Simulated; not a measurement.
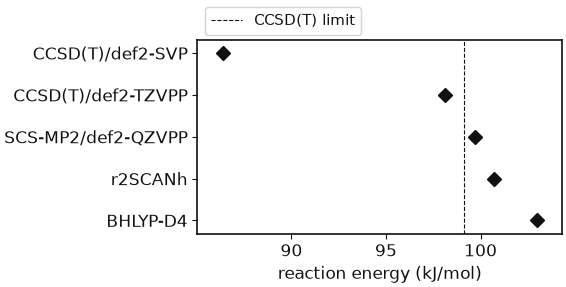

Electronic reaction energy of CH₅ClFNOSi (CO[Si](N)(F)Cl) + H₂ ([H][H]) → SiNH₃ClF (N[SiH](F)Cl) + CH₄O (CO) (SMILES in brackets) at several levels (functionals in def2-TZVPP unless a basis is named), isolated molecules at PBE0-D4 triple-zeta geometries, minima by their frequencies, no zero-point or thermal terms. The line is frozen-core CCSD(T) at the basis limit (MP2 extrapolated from triple and quadruple zeta, plus CCSD(T) less MP2 in a smaller set). No dispersion term is added to r2SCANh. The distance of CCSD(T)/def2-SVP, CCSD(T)/def2-TZVPP and SCS-MP2/def2-QZVPP to the limit includes basis error.

**Which level comes closest to the line (CCSD(T) limit), and which misses most?**

Closest SCS-MP2/def2-QZVPP (99.7 kJ/mol), against 99.1 kJ/mol; farthest CCSD(T)/def2-SVP (86.4 kJ/mol).

**Give the values.**

| level | kJ/mol | less CCSD(T) limit |
| --- | --- | --- |
| CCSD(T)/def2-SVP | 86.4 | −12.8 |
| CCSD(T)/def2-TZVPP | 98.1 | −1.0 |
| SCS-MP2/def2-QZVPP | 99.7 | 0.6 |
| r2SCANh | 100.7 | 1.6 |
| BHLYP-D4 | 103.0 | 3.9 |
| CCSD(T) limit | 99.1 | 0.0 |

Note: one conformer of each flexible molecule.
